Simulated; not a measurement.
# 1T-SrI₂ monolayer: electron bands in an electric field

1T-SrI₂ monolayer, a = 4.720 Å in the plane. Computed with PBE (a plane-wave cutoff of 420 eV and 12 × 12 × 1 k-points). The field stands at right angles to the layer. Each panel has its zero at its own valence-band top.

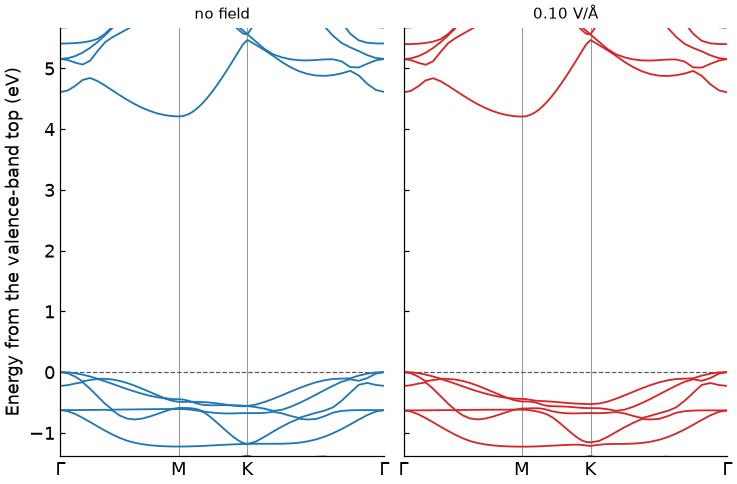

| field | gap on the path (eV) | smallest vertical gap (eV) | valence top | conduction bottom |
| --- | --- | --- | --- | --- |
| no field | 4.21 | 4.61 | Γ | M |
| 0.10 V/Å | 4.21 | 4.60 | Γ | M |

The gap on this path changes by less than 0.01 eV. PBE as a rule gives too small a gap, so the measured one is probably larger. Spin–orbit coupling is left out.

Run times and hardware (PBE-D3(BJ), SrI2, 3 atoms, k-mesh 12×12×1, cutoff 420 eV), all on 2 threads of Intel Xeon Platinum 8559C (Emerald Rapids), shared host:

| run | wall time |
| --- | --- |
| SCF, bands and DOS | 12 s |
| SCF and bands | 12 s |
